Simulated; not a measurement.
# Run report: Mo, geometry relaxation

- system: Mo (2 atoms in the cell)
- method: DFT r2SCAN, scalar-relativistic, plane waves, PAW, no spin polarisation

The structure was built on a prototype by a generator; it need not be a known phase. It belongs to a series of runs on one base structure; here: volume 15.891 Å³/atom. Figures and captions count atoms from 1; the log counts them from 0 in places.

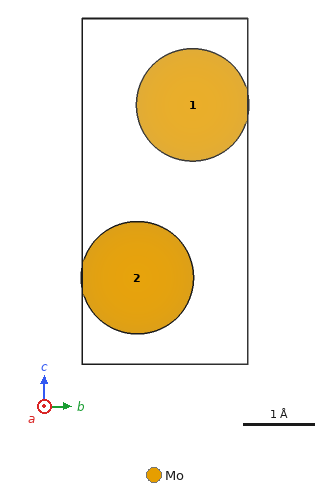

*The input geometry (spheres-only view of the cell of the calculation, along the a axis; atoms are numbered from 1 in the order of the input).*

**Input file**
```yaml
crystal:
  lattice:
    - [2.7287533556, 0.0, 0.0]
    - [-1.3643766778, 2.3631697266, 0.0]
    - [0.0, 0.0, 4.92847768]
  atoms:
    - { symbol: Mo, position: [0.3333333333, 0.6666666667, 0.75] }
    - { symbol: Mo, position: [0.6666666667, 0.3333333333, 0.25] }
basis:
  ecutwfc: 500
  ecutrho_ratio: 4
kpoints:
  mp_grid: { grid: [18, 18, 8] }
hamiltonian:
  xc: r2scan
scf:
  occupations: { method: gaussian, width: 0.05 }
output:
  forces: true
  stress: true
  eigenvalues: true
relax:
  f_tol: 0.01
  max_steps: 40
  cell: { stress_tol: 0.1, fix: [volume] }
```

**Log**
```
Engine: dft, x86_64-unknown-linux-gnu
Pseudopotentials: kind: paw
Pseudopotential: Mo, paw, valence charge 14, recommended cutoff 500 eV (meta_gga), Mo.paw
Functional definition: r2SCAN
  parameter k0 = 0.174
  parameter k1 = 0.065
  parameter a1 = 4.9479
  exchange = r2scan_x(k0 = k0, k1 = k1, a1 = a1)
  correlation = r2scan_c
Crystal: 2 atoms, lattice volume = 31.781 Å³
Basis set: ecut = 500 eV, 785 PW (Γ), exchange–correlation on 80×80×144 points (64 copies of the dense FFT grid, shifted against one another)
Bands: 18, of which v1, the nominal top of the filled ones, is band 14 counted from 1 (13 counted from 0)
Symmetry: 24 space group operations
Space group: P63/mmc (ITA 194), of the structure as read, at distance tolerance 3.2e-5 Å
k-points: 185 of 2592
Non-local potential: Mo, projectors of the file, l = 0: 3, l = 1: 2, l = 2: 2, l = 3: 1
PAW form: soft (Blöchl's): semilocal exchange-correlation on the pseudo side does not see the compensation charge
PAW frozen core: Mo, regenerated for the run's functional (the file was generated under x = pbe(κ = 0.804, μ = 0.2195149727645171), c = pbe(β = 0.06672455060314922))
PAW one-centre angular grid: Mo, 590 points (default); XC on 160 Gauss nodes
Initial density: superposition of atomic densities (neutral atoms: chi_scale 0, normalization atom), corrected by the library's trained network
Initial wavefunctions: pseudopotential atomic-orbital guess
Functional: x = r2scan, c = r2scan; τ floored in thin density (d = 2e-4 eV/Å³)
SCF iter   1: F=—  HF=-9934.195027 eV  |F-HF|=—  |Δ(HF+E_count)|=         —  Δρ=9.62e-3  dr2=1.42e-2  dr2_τ=3.02e-2  ethr=1.77e-3  ⟨swp⟩=5.3  Hψ=15557  notcnv=0
preconditioner: auto → Kerker (q_TF=auto, 2.671 Å⁻¹)  [metal: Δε(μ)=0.010 eV  Ē_g=4.721 eV  σ=0.050 eV  W_gap=0.12  n_scr=10 (ndim 8)  ℏωp=22.8 eV  f_vac=0.000  D(μ)=2.11/eV (n_scr^D=22)]
SCF iter   2: F=—  HF=-9934.200399 eV  |F-HF|=—  |Δ(HF+E_count)|=   5.37e-3  Δρ=5.68e-3  dr2=4.59e-3  dr2_τ=1.96e-4  ethr=5.06e-5  ⟨swp⟩=2.6  Hψ=7215  notcnv=0  defer=17
SCF iter   3: F=—  HF=-9934.201049 eV  |F-HF|=—  |Δ(HF+E_count)|=   6.50e-4  Δρ=7.87e-4  dr2=1.71e-4  dr2_τ=4.74e-6  ethr=1.64e-5  ⟨swp⟩=3.0  Hψ=5563  notcnv=0  defer=17
SCF iter   4: F=—  HF=-9934.201078 eV  |F-HF|=—  |Δ(HF+E_count)|=   2.94e-5  Δρ=1.79e-4  dr2=8.66e-6  dr2_τ=1.14e-6  ethr=6.11e-7  ⟨swp⟩=2.4  Hψ=4283  notcnv=0  defer=17
SCF iter   5: F=—  HF=-9934.201082 eV  |F-HF|=—  |Δ(HF+E_count)|=   3.95e-6  Δρ=3.84e-5  dr2=2.82e-7  dr2_τ=2.29e-8  ethr=3.09e-8  ⟨swp⟩=2.0  Hψ=4310  notcnv=0  defer=17
SCF iter   6: F=-9934.201082 eV  HF=-9934.201082 eV  |F-HF|=8.40e-9  |Δ(HF+E_count)|=   2.07e-7  Δρ=7.38e-6  dr2=8.38e-9  dr2_τ=1.91e-9  ethr=3.57e-10  ⟨swp⟩=5.3  Hψ=14303  notcnv=0
SCF 1 converged in 6 iterations: F = -9934.201082 eV  dr2 = 8.38e-9
  greatest PAW one-centre occupation: 0.997 electrons in one spin orbital (limit 2), on the Mo atom at site 1 (counted from 0), in its partial waves of l = 0
relax step   1: F+E_penalty+E_count = -9934.20108227 eV  Δ(F+E_penalty+E_count) = +0.000e0 eV  max|allowed force component| = 3.932e-17 eV/Å  Δτ_max = 0.0000 Å  P = +1.458 GPa  Ω = 31.781 Å³  fix = [volume]  reactions: volume +1.458 GPa  (6 SCF iters, dr2 threshold 1.00e-7 eV, accepted)
Initial density: handed on by an earlier stage of this run
Initial wavefunctions: those handed on with the density
iter 1 solved again at ethr=3.53e-7 eV; its pass at ethr=3.10e-3 eV (dr2=9.88e-5 eV) is discarded
SCF iter   1: F=—  HF=-9934.200563 eV  |F-HF|=—  |Δ(HF+E_count)|=         —  Δρ=7.11e-4  dr2=1.48e-4  dr2_τ=6.30e-4  ethr=3.53e-7  ⟨swp⟩=3.6  Hψ=20515  notcnv=0
preconditioner: auto → Kerker (q_TF=auto, 2.671 Å⁻¹)  [metal: Δε(μ)=0.001 eV  Ē_g=4.700 eV  σ=0.050 eV  W_gap=0.01  n_scr=10 (ndim 8)  ℏωp=22.8 eV  f_vac=0.000  D(μ)=2.19/eV (n_scr^D=22)]
SCF iter   2: F=—  HF=-9934.201099 eV  |F-HF|=—  |Δ(HF+E_count)|=   5.36e-4  Δρ=3.38e-4  dr2=2.25e-5  dr2_τ=2.00e-6  ethr=3.53e-7  ⟨swp⟩=2.0  Hψ=5569  notcnv=0
SCF iter   3: F=—  HF=-9934.201103 eV  |F-HF|=—  |Δ(HF+E_count)|=   4.56e-6  Δρ=1.36e-4  dr2=4.67e-6  dr2_τ=2.19e-7  ethr=8.03e-8  ⟨swp⟩=1.1  Hψ=3422  notcnv=0
SCF iter   4: F=-9934.201104 eV  HF=-9934.201104 eV  |F-HF|=1.22e-8  |Δ(HF+E_count)|=   1.94e-7  Δρ=2.21e-5  dr2=9.87e-8  dr2_τ=9.56e-9  ethr=7.14e-10  ⟨swp⟩=3.3  Hψ=13827  notcnv=0
SCF 2 converged in 4 iterations: F = -9934.201104 eV  dr2 = 9.87e-8
relax step   2: F+E_penalty+E_count = -9934.20110354 eV  Δ(F+E_penalty+E_count) = -2.127e-5 eV  max|allowed force component| = 2.139e-17 eV/Å  Δτ_max = 0.0000 Å  P = +1.271 GPa  Ω = 31.781 Å³  energy of the carried Pulay correction = +6.313e-6 eV  fix = [volume]  reactions: volume +1.271 GPa  (4 SCF iters, dr2 threshold 2.00e-7 eV, accepted)
iter 1 solved again at ethr=6.68e-8 eV; its pass at ethr=3.10e-3 eV (dr2=1.87e-5 eV) is discarded
SCF iter   1: F=—  HF=-9934.201076 eV  |F-HF|=—  |Δ(HF+E_count)|=         —  Δρ=3.27e-4  dr2=2.90e-5  dr2_τ=1.41e-4  ethr=6.68e-8  ⟨swp⟩=3.5  Hψ=19960  notcnv=0
preconditioner: auto → Kerker (q_TF=auto, 2.671 Å⁻¹)  [metal: Δε(μ)=0.005 eV  Ē_g=4.703 eV  σ=0.050 eV  W_gap=0.06  n_scr=10 (ndim 8)  ℏωp=22.8 eV  f_vac=0.000  D(μ)=2.14/eV (n_scr^D=22)]
SCF iter   2: F=—  HF=-9934.201201 eV  |F-HF|=—  |Δ(HF+E_count)|=   1.25e-4  Δρ=1.57e-4  dr2=4.07e-6  dr2_τ=4.42e-7  ethr=6.68e-8  ⟨swp⟩=2.0  Hψ=5905  notcnv=0
SCF iter   3: F=—  HF=-9934.201202 eV  |F-HF|=—  |Δ(HF+E_count)|=   1.14e-6  Δρ=6.33e-5  dr2=8.64e-7  dr2_τ=4.53e-8  ethr=1.45e-8  ⟨swp⟩=1.1  Hψ=3430  notcnv=0
SCF iter   4: F=-9934.201203 eV  HF=-9934.201203 eV  |F-HF|=1.91e-9  |Δ(HF+E_count)|=   9.88e-8  Δρ=9.94e-6  dr2=2.13e-8  dr2_τ=2.01e-9  ethr=7.14e-10  ⟨swp⟩=4.9  Hψ=14020  notcnv=0
SCF 3 converged in 4 iterations: F = -9934.201203 eV  dr2 = 2.13e-8
relax step   3: F+E_penalty+E_count = -9934.20120250 eV  Δ(F+E_penalty+E_count) = -9.897e-5 eV  max|allowed force component| = 3.585e-17 eV/Å  Δτ_max = 0.0000 Å  P = +1.362 GPa  Ω = 31.781 Å³  energy of the carried Pulay correction = +3.327e-6 eV  fix = [volume]  reactions: volume +1.362 GPa  (4 SCF iters, dr2 threshold 2.00e-7 eV, accepted)
Initial wavefunctions: pseudopotential atomic-orbital guess (no wavefunctions were taken with the density)
iter 1 solved again at ethr=2.23e-8 eV; its pass at ethr=3.10e-3 eV (dr2=6.24e-6 eV) is discarded
SCF iter   1: F=—  HF=-9934.201201 eV  |F-HF|=—  |Δ(HF+E_count)|=         —  Δρ=1.14e-5  dr2=2.18e-8  dr2_τ=1.89e-8  ethr=2.23e-8  ⟨swp⟩=3.8  Hψ=25320  notcnv=0
preconditioner: auto → Kerker (q_TF=auto, 2.671 Å⁻¹)  [metal: Δε(μ)=0.002 eV  Ē_g=4.702 eV  σ=0.050 eV  W_gap=0.02  n_scr=10 (ndim 8)  ℏωp=22.8 eV  f_vac=0.000  D(μ)=2.14/eV (n_scr^D=22)]
SCF iter   2: F=—  HF=-9934.201200 eV  |F-HF|=—  |Δ(HF+E_count)|=   4.69e-7  Δρ=7.06e-6  dr2=9.81e-9  dr2_τ=1.49e-9  ethr=7.78e-11  ⟨swp⟩=1.9  Hψ=4271  notcnv=0
SCF iter   3: F=—  HF=-9934.201200 eV  |F-HF|=—  |Δ(HF+E_count)|=   2.98e-9  Δρ=8.69e-7  dr2=1.18e-10  dr2_τ=5.16e-11  ethr=3.50e-11  ⟨swp⟩=2.9  Hψ=6040  notcnv=0
SCF iter   4: F=-9934.201200 eV  HF=-9934.201200 eV  |F-HF|=1.09e-11  |Δ(HF+E_count)|=  5.46e-11  Δρ=1.87e-7  dr2=2.20e-12  dr2_τ=6.54e-12  ethr=1.00e-12  ⟨swp⟩=4.6  Hψ=12698  notcnv=0
SCF 4 converged in 4 iterations: F = -9934.201200 eV  dr2 = 2.20e-12
relax step   4: F+E_penalty+E_count = -9934.20120004 eV  Δ(F+E_penalty+E_count) = +2.461e-6 eV  max|allowed force component| = 2.544e-17 eV/Å  Δτ_max = 0.0000 Å  P = +1.362 GPa  Ω = 31.781 Å³  fix = [volume]  reactions: volume +1.362 GPa  stress off target by 1.24e-2 GPa on what of the cell is left free  SCF on the basis re-selected at this cell (its energy is not comparable with the rows above)  (4 SCF iters)
```

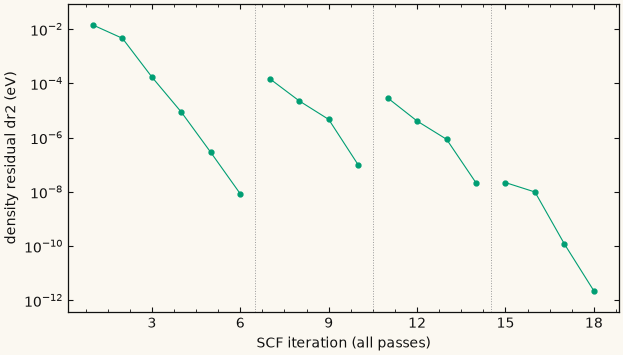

*Convergence of the self-consistent field: density residual dr2 against the SCF iteration. The dotted lines part the SCF passes of the relaxation: geometry steps, rejected trials and re-solves on a re-selected basis.*

The passes take 6, 4, 4 and 4 iterations.

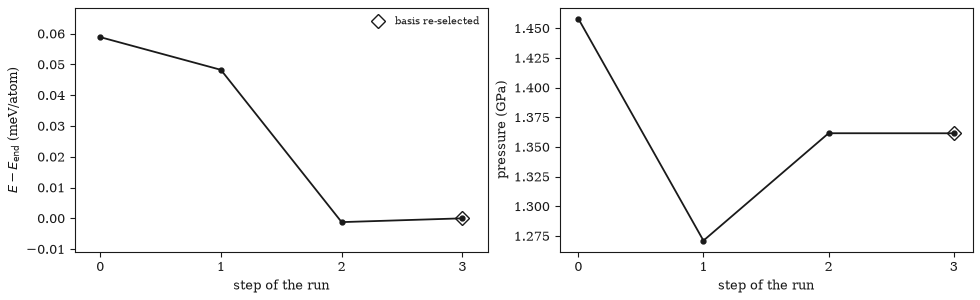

*Progress of the relaxation, step by step (the first geometry is step 0 here and step 1 in the log).*

The energy falls by 0.1 meV per atom in 2 geometry steps. All forces vanish by symmetry, so only the cell relaxes. The pressure goes from 1.46 to 1.36 GPa. No atom moves by more than 0.005 Å relative to the cell. The space group stays P6_3/mmc (No. 194). A last SCF at the same geometry on a re-selected plane-wave basis shifts the energy by +0.0 meV per atom. (Atoms are counted from 1 in the order of the input.)

```
basis re-selected at this cell: Δ(F+E_penalty+E_count) = +2.461e-6 eV, ΔP = -0.000 GPa vs the last step (what re-selecting the basis moved, of the pressure what is left beyond the Pulay correction that the steps carried, after the strain that the cell walked since its last selection, with what the two solves' SCF thresholds leave and, on support functions, any second-order correction that the steps lacked; it is no measure of the basis error at this ecutwfc). This SCF's stress stands 1.24e-2 GPa from its target on what of the cell is left free (relax.cell.stress_tol is 1.00e-1 GPa) and its largest allowed force component is 2.54e-17 eV/Å (relax.f_tol is 1.00e-2 eV/Å): within both
SCF converged after 4 iterations
Free energy (F): -9934.201200 eV
Harris-Foulkes:  -9934.201200 eV  (|F-HF|=1.09e-11)
Internal energy: -9934.198521 eV  (E = F + TS)
E sigma→0 (E₀):  -9934.199860 eV
Entropy (-TS):   -0.002679 eV (-1.340 meV/atom)
Fermi energy:    20.422622 eV
--- Per-component energies (eV) ---
  E_band       = -142.769960
  E_kinetic    = 880.566265
  E_local      = -1600.983863  (includes V_loc(G=0)·N_el)
  E_nonlocal   = 285.780928
  E_hartree    = 529.767413
  E_xc         = -356.650238
  E_vxc        = -512.275315  (∫ρ·V_xc dr)
  E_paw        = -6434.740475  (= ΣΔE_a)
  E_vpaw       = -289.497915  (= ΣTr[D̂ρ^β])
  E_aug_tail   = 0.000006  (compensation charges beyond the density's cutoff)
  E_vtau       = 34.105156  (kinetic-family band-sum trace: ∫τ·v_τ [+ j·A + Jᵃ·Aᵃ] dr)
  E_ewald      = -3237.496148
  E_core_change = -0.442407  (= ΣΔE_core)
  E_smearing   = -0.002679  (= −TS)
  E_closure    = 0.000000  (closes the sum)
  Σ components = -9934.201200   (vs F -9934.201200, Δ=0.00e0)
--- Forces (eV/Å), atoms counted from 1 ---
  atom   1  Mo    -0.00000000    -0.00000000     0.00000000
  atom   2  Mo     0.00000000     0.00000000     0.00000000
  max |Σ_I F_I| component: 2.31e-18 eV/Å
--- Stress (GPa, compression-positive) ---
        1.355308       0.000000       0.000000
        0.000000       1.355308      -0.000000
        0.000000      -0.000000       1.373898
  P = ⅓ Tr σ = 1.3615 GPa (13.615 kbar)
--- Band table (eV; the first three rows and the last of 185) ---
  k-point 0: bands = ["-42.4716", "-42.3019", "-16.3136", "-15.1914", "-14.9598", "-14.9598", "-14.8557", "-14.8557", "13.1044", "15.2965", "18.3496", "19.7017", "19.7017", "20.1957", "20.1957", "20.7247", "22.1149", "22.1149"]
  k-point 1: bands = ["-42.4652", "-42.3084", "-16.2731", "-15.2366", "-14.9559", "-14.9559", "-14.8597", "-14.8597", "13.2512", "15.3101", "18.2977", "19.6871", "19.6871", "20.1486", "20.1486", "20.3718", "22.2297", "22.2297"]
  k-point 2: bands = ["-42.4470", "-42.3271", "-16.1570", "-15.3641", "-14.9446", "-14.9446", "-14.8710", "-14.8710", "13.6657", "15.3188", "18.1737", "19.5496", "19.6669", "19.6669", "20.0281", "20.0281", "22.5341", "22.5341"]
  k-point 184: bands = ["-42.1097", "-42.1097", "-16.0678", "-16.0678", "-15.9234", "-15.9234", "-15.3543", "-15.3543", "17.1463", "17.1463", "17.6438", "17.6438", "19.1318", "19.1318", "20.7667", "20.7667", "23.9573", "23.9573"]
--- Relaxed structure (3 steps of the walk, 3 accepted, 1 SCFs on fresh bases) ---
  F+E_penalty+E_count = -9934.20120004 eV   max|allowed force component| = 2.544e-17 eV/Å   (the final SCF, on the basis selected at the relaxed cell)
  cell:  # Å, volume = 31.7813 Å³
    - [2.7309914603681023, -7.078960454741618e-33, 4.137932778030057e-20]
    - [-1.3654957301840511, 2.3651079821971392, -2.0689663890151674e-20]
    - [7.473636008934029e-20, -2.896716717759676e-33, 4.920403008404808]
  atoms:
    - { symbol: Mo, position: [0.33333333333333326, 0.6666666666666665, 0.75] }
    - { symbol: Mo, position: [0.6666666666666665, 0.33333333333333326, 0.25] }
```

**Results in brief**

```tsv
quantity	value
outcome	converged
space group (tolerance 0.01 Å)	P6₃/mmc (194)
electrons treated	28
free energy	−9934.2012 eV
Fermi energy	20.423 eV
pressure	1.36 GPa
final volume	31.78 Å³
largest force (length of the vector) at the end	under 0.001 eV/Å
final cell	a = 2.731 Å, b = 2.731 Å, c = 4.920 Å, α = 90.00°, β = 90.00°, γ = 120.00°
hardware	2 threads of an x86-64 CPU, shared host
wall time	18 s (CPU time 35 s)
peak memory	0.61 GiB
```
